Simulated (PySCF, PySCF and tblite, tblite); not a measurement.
**C9H10: conformers and averaged spectra**

Which conformers does C9H10 (`C=CCc1ccccc1`) populate, and what do their averaged NMR parameters look like?

Computed with tblite 0.8.0 (tight binding) and PySCF 2.14.0 (DFT, with response routines of our own); each step states its level. Atoms count from 0 throughout.

## 1. The starting structure

19 atoms, charge 0, multiplicity 1; geometry from: MMFF94s geometry.

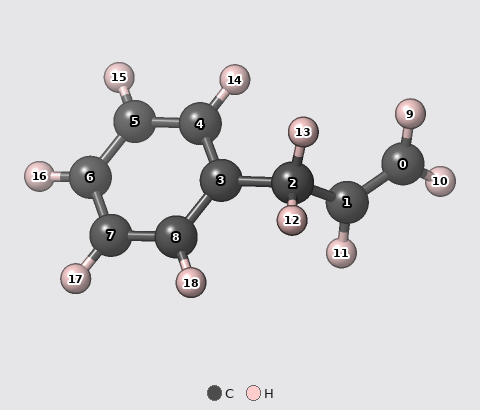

The starting geometry (carbon dark grey, hydrogen pink), atoms numbered.

## 2. GFN2-xTB relaxation, conformer 1

The job: settings as JSON, then the geometry in Å.

```
{"job": {"xc": "GFN2-xTB", "basis": "xTB", "kind": "relax"}, "charge": 0, "multiplicity": 1}
C      3.181900    -0.638400    -0.664700
C      2.243200    -0.160500     0.173400
C      1.262500     0.905200    -0.153600
C     -0.174400     0.450600     0.000400
C     -0.791700    -0.324800    -0.983200
C     -2.110200    -0.766000    -0.837200
C     -2.813700    -0.447600     0.319300
C     -2.203000     0.308200     1.331000
C     -0.889300     0.743200     1.173900
H      3.258100    -0.262500    -1.674400
H      3.859800    -1.416700    -0.355400
H      2.195900    -0.576800     1.192300
H      1.431800     1.776600     0.500900
H      1.397500     1.269500    -1.186400
H     -0.248100    -0.573400    -1.893200
H     -2.576900    -1.356900    -1.603000
H     -3.836400    -0.793000     0.447800
H     -2.761900     0.539700     2.231500
H     -0.435100     1.332900     1.973100
```

Command:

```console
$ OMP_NUM_THREADS=1 python ens_run.py task.json out
```

One launch serves the whole session.

Standard output:

```text
step      E/eV     max force
  0    -661.71322    1.620
  1    -661.75437    1.422
  2    -661.77506    0.360
  3    -661.78367    0.310
  4    -661.78995    0.171
  5    -661.79115    0.105
  6    -661.79279    0.122
  7    -661.79394    0.125
  8    -661.79480    0.063
  9    -661.79525    0.057
 10    -661.79564    0.076
 11    -661.79607    0.088
 12    -661.79650    0.060
 13    -661.79683    0.045
 14    -661.79707    0.038
 15    -661.79707    0.038
 16    -661.79718    0.030
 17    -661.79743    0.026
 18    -661.79750    0.024
 19    -661.79764    0.025
 20    -661.79775    0.028
 21    -661.79790    0.038
 22    -661.79805    0.036
 23    -661.79820    0.027
 24    -661.79835    0.028
 25    -661.79851    0.026
 26    -661.79864    0.030
 27    -661.79877    0.026
 28    -661.79891    0.035
 29    -661.79909    0.032
 30    -661.79924    0.029
 31    -661.79935    0.023
 32    -661.79942    0.021
 33    -661.79951    0.024
 34    -661.79963    0.031
 35    -661.79975    0.028
 36    -661.79984    0.023
 37    -661.79990    0.023
 38    -661.79995    0.020
 39    -661.80002    0.022
 40    -661.80011    0.025
 41    -661.80019    0.025
 42    -661.80028    0.023
 43    -661.80036    0.022
 44    -661.80043    0.019
 45    -661.80048    0.015
 46    -661.80051    0.010
 47    -661.80053    0.012
 48    -661.80055    0.011
 49    -661.80057    0.009
 50    -661.80059    0.008
 51    -661.80060    0.008
 52    -661.80061    0.009
 53    -661.80062    0.008
 54    -661.80063    0.008
 55    -661.80065    0.007
 56    -661.80066    0.009
 57    -661.80068    0.008
 58    -661.80069    0.008
 59    -661.80070    0.009
 60    -661.80070    0.009
 61    -661.80071    0.008
 62    -661.80072    0.008
 63    -661.80073    0.011
 64    -661.80074    0.012
 65    -661.80076    0.011
 66    -661.80077    0.011
 67    -661.80079    0.013
 68    -661.80082    0.015
 69    -661.80084    0.014
 70    -661.80087    0.013
 71    -661.80091    0.014
 72    -661.80094    0.015
 73    -661.80098    0.017
 74    -661.80102    0.016
 75    -661.80107    0.022
 76    -661.80114    0.026
 77    -661.80120    0.019
 78    -661.80124    0.013
 79    -661.80125    0.007
 80    -661.80126    0.009
 81    -661.80127    0.009
 82    -661.80127    0.005
 83    -661.80128    0.004
```

Relaxing gained 0.088 eV and moved the atoms by 0.08 Å on average (rms).

GFN2-xTB relaxation, conformer 2:

The job: settings as JSON, then the geometry in Å.

```
{"job": {"xc": "GFN2-xTB", "basis": "xTB", "kind": "relax"}, "charge": 0, "multiplicity": 1}
C      2.479100    -0.650900    -0.780500
C      2.343500     0.644000    -0.437400
C      1.123400     1.350600     0.061900
C     -0.146800     0.536000     0.158000
C     -0.450900    -0.157500     1.359900
C     -1.613000    -0.929600     1.444200
C     -2.470200    -1.026700     0.353300
C     -2.169300    -0.355800    -0.825000
C     -1.012800     0.410000    -0.924700
H      1.631100    -1.342100    -0.740000
H      3.421600    -1.044000    -1.117600
H      3.232900     1.263100    -0.490900
H      1.328500     1.795900     1.049900
H      0.927200     2.205100    -0.609800
H      0.216300    -0.083700     2.209400
H     -1.837900    -1.453700     2.382600
H     -3.370800    -1.629600     0.434300
H     -2.846600    -0.448600    -1.681000
H     -0.795100     0.926600    -1.854200
```

Standard output:

```text
step      E/eV     max force
  0    -661.68281    1.655
  1    -661.72714    1.376
  2    -661.75096    0.314
  3    -661.76163    0.334
  4    -661.76845    0.275
  5    -661.77035    0.119
  6    -661.77199    0.144
  7    -661.77362    0.173
  8    -661.77500    0.096
  9    -661.77583    0.064
 10    -661.77646    0.077
 11    -661.77719    0.112
 12    -661.77808    0.097
 13    -661.77895    0.073
 14    -661.77966    0.065
 15    -661.78032    0.069
 16    -661.78108    0.074
 17    -661.78186    0.069
 18    -661.78247    0.054
 19    -661.78287    0.049
 20    -661.78319    0.048
 21    -661.78352    0.052
 22    -661.78390    0.061
 23    -661.78426    0.059
 24    -661.78456    0.051
 25    -661.78478    0.038
 26    -661.78478    0.038
 27    -661.78488    0.027
 28    -661.78506    0.025
 29    -661.78514    0.028
 30    -661.78529    0.029
 31    -661.78541    0.039
 32    -661.78553    0.035
 33    -661.78570    0.033
 34    -661.78589    0.034
 35    -661.78607    0.044
 36    -661.78625    0.045
 37    -661.78643    0.039
 38    -661.78663    0.035
 39    -661.78684    0.041
 40    -661.78703    0.042
 41    -661.78720    0.037
 42    -661.78735    0.037
 43    -661.78749    0.035
 44    -661.78761    0.032
 45    -661.78772    0.028
 46    -661.78783    0.026
 47    -661.78794    0.025
 48    -661.78804    0.029
 49    -661.78813    0.025
 50    -661.78820    0.024
 51    -661.78827    0.021
 52    -661.78835    0.024
 53    -661.78842    0.020
 54    -661.78847    0.017
 55    -661.78852    0.017
 56    -661.78858    0.018
 57    -661.78864    0.021
 58    -661.78868    0.016
 59    -661.78871    0.013
 60    -661.78873    0.013
 61    -661.78876    0.014
 62    -661.78878    0.011
 63    -661.78880    0.009
 64    -661.78881    0.008
 65    -661.78882    0.007
 66    -661.78883    0.005
 67    -661.78883    0.004
```

Relaxing gained 0.106 eV and moved the atoms by 0.09 Å on average (rms).

## 3. Shieldings, conformer 1: PBE0/pcSseg-1 in chloroform

The job: settings as JSON, then the geometry in Å.

```
{"job": {"xc": "PBE0", "basis": "pcSseg-1", "solvent": "chloroform", "kind": "nmr", "pop": true}, "charge": 0, "multiplicity": 1}
C      3.058942    -0.684729    -0.654020
C      2.202738    -0.141566     0.189705
C      1.254278     0.967337    -0.158855
C     -0.162717     0.484011     0.008411
C     -0.756220    -0.284229    -0.985268
C     -2.043845    -0.764041    -0.830277
C     -2.754400    -0.485056     0.325108
C     -2.169527     0.274951     1.322785
C     -0.880729     0.754503     1.165147
H      3.147177    -0.342277    -1.672532
H      3.714457    -1.488681    -0.365056
H      2.127417    -0.504709     1.206643
H      1.433366     1.816332     0.506079
H      1.423785     1.286226    -1.189030
H     -0.201442    -0.506122    -1.885734
H     -2.494740    -1.357769    -1.612254
H     -3.760174    -0.859265     0.447074
H     -2.718509     0.495604     2.226887
H     -0.429661     1.348730     1.947726
```

Standard output:

```text
coarse grid: 15976 points
cycle   1  E = -348.3864364296  dE =  1.434e+00  |g| = 4.073e-01  |ddm| = 4.151e+00
cycle   2  E = -348.3950704616  dE = -8.634e-03  |g| = 3.854e-01  |ddm| = 8.943e-01
cycle   3  E = -348.4345001401  dE = -3.943e-02  |g| = 2.783e-02  |ddm| = 3.748e-01
cycle   4  E = -348.4344920343  dE =  8.106e-06  |g| = 2.765e-02  |ddm| = 4.804e-02
cycle   5  E = -348.4346922124  dE = -2.002e-04  |g| = 5.230e-03  |ddm| = 2.804e-02
cycle   6  E = -348.4346987732  dE = -6.561e-06  |g| = 1.153e-03  |ddm| = 5.429e-03
final grid: 154592 points
cycle   7  E = -348.4892557122  dE = -4.666e-05  |g| = 8.225e-03  |ddm| = 5.378e-02
cycle   8  E = -348.4892557765  dE = -6.430e-08  |g| = 8.317e-03  |ddm| = 1.771e-02
cycle   9  E = -348.4892742189  dE = -1.844e-05  |g| = 1.162e-03  |ddm| = 8.843e-03
cycle  10  E = -348.4892745547  dE = -3.358e-07  |g| = 2.831e-04  |ddm| = 1.199e-03
cycle  11  E = -348.4892745753  dE = -2.056e-08  |g| = 4.631e-05  |ddm| = 2.683e-04
cycle  12  E = -348.4892745757  dE = -3.771e-10  |g| = 2.350e-05  |ddm| = 6.267e-05
converged SCF energy = -348.4892745757

GIAO shielding tensors (ppm)
atom      isotropic    diamagn.    paramagn.     s11        s22        s33       span
  0 C       68.244     253.232    -184.989    -37.251     84.302    157.680    194.931
  1 C       36.153     256.475    -220.322    -90.745     46.182    153.024    243.769
  2 C      139.671     245.577    -105.906    129.702    134.463    154.849     25.147
  3 C       39.608     261.789    -222.181    -60.888      4.557    175.154    236.041
  4 C       51.505     251.798    -200.293    -55.782     39.603    170.695    226.478
  5 C       52.315     254.066    -201.751    -59.123     37.732    178.336    237.459
  6 C       55.308     254.150    -198.841    -54.226     39.777    180.374    234.600
  7 C       52.508     254.075    -201.567    -58.239     37.890    177.872    236.110
  8 C       53.009     251.016    -198.007    -51.328     45.521    164.833    216.162
  9 H       26.150      30.895      -4.745     22.513     25.849     30.089      7.576
 10 H       26.507      28.690      -2.183     23.600     25.406     30.515      6.915
 11 H       25.491      31.845      -6.354     21.794     25.155     29.525      7.731
 12 H       28.185      30.838      -2.653     24.190     27.801     32.566      8.376
 13 H       28.240      31.984      -3.744     25.502     27.306     31.912      6.410
 14 H       24.044      34.048     -10.005     20.176     22.842     29.113      8.937
 15 H       23.935      30.723      -6.788     20.502     24.340     26.962      6.460
 16 H       24.084      29.617      -5.533     20.768     24.883     26.600      5.832
 17 H       23.960      30.053      -6.094     20.612     24.453     26.814      6.202
 18 H       24.050      33.187      -9.136     20.554     23.226     28.370      7.816
```

It took 50 s on 1 thread of Arm Neoverse N1, shared host; peak memory 1.1 GiB.

This run: HOMO -7.04 eV, LUMO -0.28 eV; dipole 0.21 D.

## 4. Shieldings, conformer 2: PBE0/pcSseg-1 in chloroform

The job: settings as JSON, then the geometry in Å.

```
{"job": {"xc": "PBE0", "basis": "pcSseg-1", "solvent": "chloroform", "kind": "nmr", "pop": false}, "charge": 0, "multiplicity": 1}
C      2.333619    -0.647287    -0.744716
C      2.310423     0.630920    -0.420175
C      1.109690     1.391981     0.070499
C     -0.129300     0.550142     0.169347
C     -0.424719    -0.138980     1.338637
C     -1.552290    -0.936424     1.422062
C     -2.399910    -1.056599     0.334062
C     -2.113189    -0.375285    -0.836511
C     -0.984868     0.421300    -0.917307
H      1.456378    -1.269333    -0.680456
H      3.234504    -1.125927    -1.089594
H      3.211285     1.227755    -0.496606
H      1.351467     1.815095     1.050771
H      0.936500     2.231117    -0.610879
H      0.236029    -0.049774     2.189544
H     -1.770523    -1.465562     2.338503
H     -3.280933    -1.678305     0.398428
H     -2.770889    -0.465018    -1.689033
H     -0.763080     0.949433    -1.834038
```

Standard output:

```text
coarse grid: 15976 points
cycle   1  E = -348.3854256325  dE =  1.438e+00  |g| = 4.105e-01  |ddm| = 4.172e+00
cycle   2  E = -348.3920557164  dE = -6.630e-03  |g| = 3.979e-01  |ddm| = 9.282e-01
cycle   3  E = -348.4341570475  dE = -4.210e-02  |g| = 3.354e-02  |ddm| = 4.184e-01
cycle   4  E = -348.4342187674  dE = -6.172e-05  |g| = 2.965e-02  |ddm| = 5.075e-02
cycle   5  E = -348.4344374800  dE = -2.187e-04  |g| = 4.689e-03  |ddm| = 2.446e-02
cycle   6  E = -348.4344422886  dE = -4.809e-06  |g| = 1.163e-03  |ddm| = 4.705e-03
final grid: 154592 points
cycle   7  E = -348.4895014199  dE = -4.621e-05  |g| = 8.348e-03  |ddm| = 5.717e-02
cycle   8  E = -348.4895006938  dE =  7.261e-07  |g| = 8.626e-03  |ddm| = 1.875e-02
cycle   9  E = -348.4895204876  dE = -1.979e-05  |g| = 1.155e-03  |ddm| = 9.564e-03
cycle  10  E = -348.4895208121  dE = -3.244e-07  |g| = 3.061e-04  |ddm| = 1.245e-03
cycle  11  E = -348.4895208365  dE = -2.443e-08  |g| = 5.369e-05  |ddm| = 3.044e-04
cycle  12  E = -348.4895208371  dE = -5.484e-10  |g| = 2.571e-05  |ddm| = 6.799e-05
converged SCF energy = -348.4895208371

GIAO shielding tensors (ppm)
atom      isotropic    diamagn.    paramagn.     s11        s22        s33       span
  0 C       64.722     256.143    -191.421    -46.597     68.164    172.599    219.196
  1 C       36.376     255.287    -218.911    -80.370     31.987    157.511    237.881
  2 C      142.480     246.341    -103.862    126.660    140.691    160.089     33.428
  3 C       41.688     262.177    -220.489    -64.013     11.535    177.542    241.555
  4 C       50.624     251.379    -200.755    -57.663     42.171    167.364    225.028
  5 C       52.562     254.016    -201.454    -58.605     38.070    178.221    236.825
  6 C       54.901     254.155    -199.253    -54.955     39.064    180.595    235.550
  7 C       52.570     254.021    -201.451    -58.596     38.076    178.229    236.825
  8 C       50.612     251.380    -200.768    -57.676     42.100    167.412    225.088
  9 H       27.329      33.350      -6.021     24.157     24.918     32.912      8.756
 10 H       26.256      28.253      -1.998     24.403     25.421     28.944      4.541
 11 H       25.054      28.672      -3.619     24.022     24.325     26.814      2.792
 12 H       28.129      30.491      -2.362     23.840     27.583     32.963      9.123
 13 H       28.125      30.485      -2.360     23.844     27.572     32.960      9.116
 14 H       24.076      33.383      -9.307     20.339     23.074     28.816      8.477
 15 H       23.885      30.402      -6.517     20.583     24.333     26.740      6.156
 16 H       23.986      29.739      -5.753     20.766     24.755     26.437      5.671
 17 H       23.886      30.405      -6.519     20.584     24.333     26.741      6.158
 18 H       24.076      33.385      -9.309     20.339     23.068     28.822      8.483
```

Wall time 48 s (1 thread of Arm Neoverse N1, shared host); peak memory 1.1 GiB.

This run: HOMO -7.13 eV, LUMO -0.15 eV; dipole 0.47 D.

(Part 1 of 3 ends here.)
